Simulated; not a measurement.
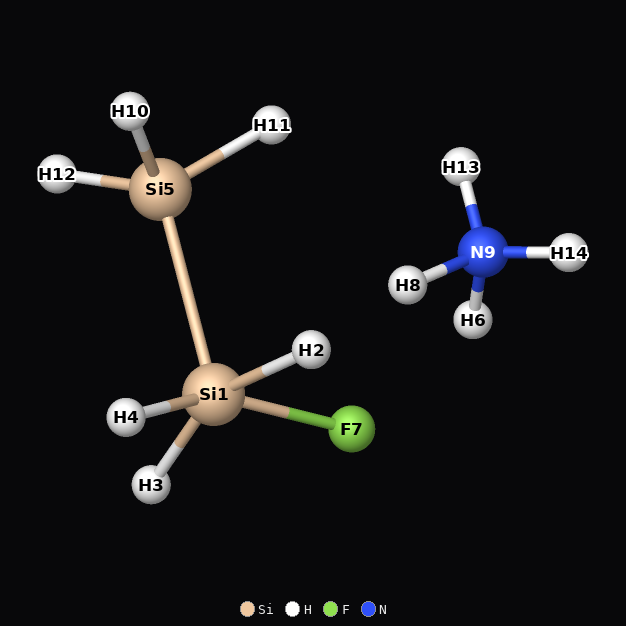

Sticks follow a distance rule. Harmonic vibrations computed with RKS PBE0-D4/def2-TZVP at a stationary point of the same level.

Minimum or transition state?

Answer. A first-order saddle point: one imaginary frequency, 362i cm⁻¹.

How many vibrational modes are there, and where do they lie?

Answer. 36 modes: 362i, 73, 107, 118, 195, 236, 294, 368, 380, 411, 452, 513, 584, 605, 795, 858, 917, 943, 950, 1110, 1240, 1286, 1434, 1490, 1561, 1643, 1683, 2024, 2094, 2099, 2191, 2208, 2279, 3267, 3523, 3613 cm⁻¹.

The PBE0-D4/def2-TZVP vibrational analysis behind this (14 atoms in its input) took 80 s (wall time) on 8 threads of Arm Neoverse V2. The host was shared with other jobs. The program was a development build.
